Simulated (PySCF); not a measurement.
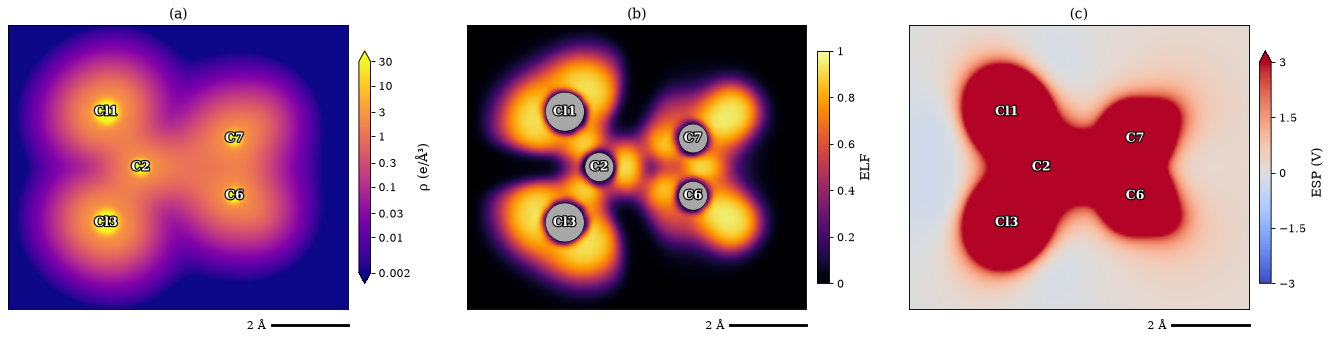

The picture shows: C₄H₄Cl₃ (SMILES Cl[C](Cl)C1(Cl)CC1) (doublet). (a) total electron density; (b) electron localisation function; (c) molecular electrostatic potential on the plane of atoms Cl1, C2 and Cl3. Grey discs cover the atomic cores in the ELF map.

Geometry: GFN2-xTB.

Method: UKS B3LYP, pcH-1 on C Cl H, non-relativistic, mean-field spin-orbit, GIAO (PySCF).

Input file:

```
{"job": {"kind": "epr", "basis": "pcH-1"}, "charge": 0, "multiplicity": 2}
Cl     2.617194     0.117685    -1.035609
C      1.465207     0.331096     0.205914
Cl     2.077207     0.773459     1.736497
C      0.196277    -0.361106     0.121903
Cl     0.322879    -2.116804     0.561988
C     -1.089614     0.309531     0.495881
C     -0.809354    -0.030702    -0.937658
H     -1.037326     1.341457     0.806804
H     -1.823306    -0.276886     1.025734
H     -1.351382    -0.849488    -1.383319
H     -0.562358     0.764430    -1.624100
```

Launched as:

```sh
OMP_NUM_THREADS=1 python probes_run.py task.json out
```

Question: What does the map show?

Answer:
- Atoms in the plane: Cl and C.
- C–Cl (1.71 Å): ρ at the midpoint is about 1.5 e/Å³; the ELF peaks at about 0.90 between the atoms: a covalent bond.
- C–C (1.50 Å): ρ at the midpoint is about 1.6 e/Å³; the ELF peaks at about 0.90 between the atoms (localised, covalent bonding).
- The ELF also peaks beside Cl3 and Cl1, away from the bonds: non-bonding electrons, paired or unpaired.
- Outside the dense part of the molecule the potential is most negative (−0.3 V) near Cl1 and Cl3.

Timing: the PySCF run behind this (11 atoms in its input) took 58 s of wall time on one thread of Intel Xeon Platinum 8375C, with a peak memory of 0.96 GiB. The host was shared with other jobs, which can slow a run.
